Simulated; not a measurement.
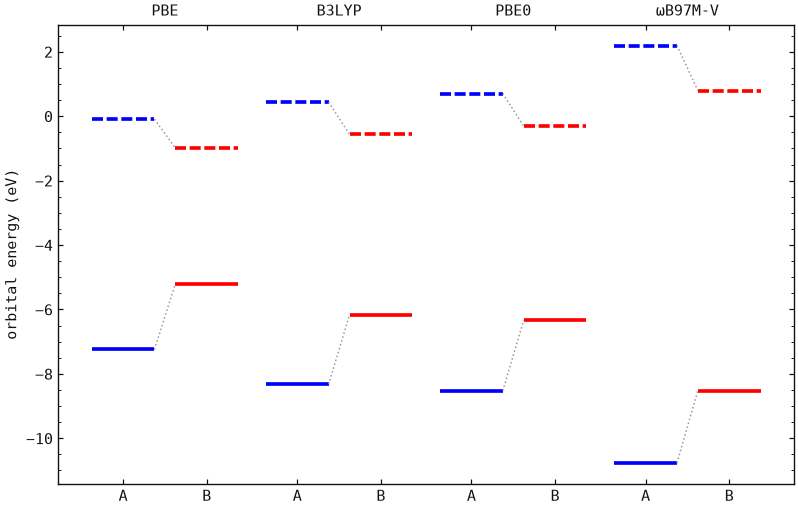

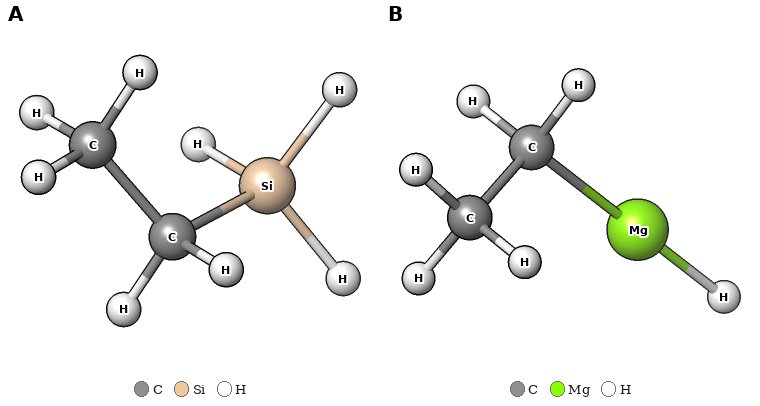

One change: A, C₂H₈Si (SMILES CC[SiH3]), becomes B, C₂H₆Mg (SMILES C[CH2][MgH]). SiH₃ on C is replaced by MgH. HOMO (solid) and LUMO (dashed) computed in def2-TZVPP at PBE0-D4/def2-TZVP geometries, both minima by their frequencies, gas phase. Empty levels above zero depend strongly on the basis.

Q: What does the change do to HOMO and LUMO?

A: PBE: the HOMO rises by 2.04 eV, the LUMO falls by 0.89 eV, and the separation goes from 7.15 to 4.22 eV. B3LYP: the HOMO rises by 2.16 eV, the LUMO falls by 1.00 eV, and the separation goes from 8.76 to 5.60 eV. PBE0: the HOMO rises by 2.18 eV, the LUMO falls by 1.01 eV, and the separation goes from 9.22 to 6.03 eV. ωB97M-V: the HOMO rises by 2.24 eV, the LUMO falls by 1.40 eV, and the separation goes from 12.96 to 9.32 eV.

Q: Do the functionals agree on the effect?

A: They agree on the direction for both levels; the HOMO shift lies between 2.04 and 2.24 eV and the LUMO shift between −1.40 and −0.89 eV, while the separations themselves differ by up to 5.8 eV between functionals.
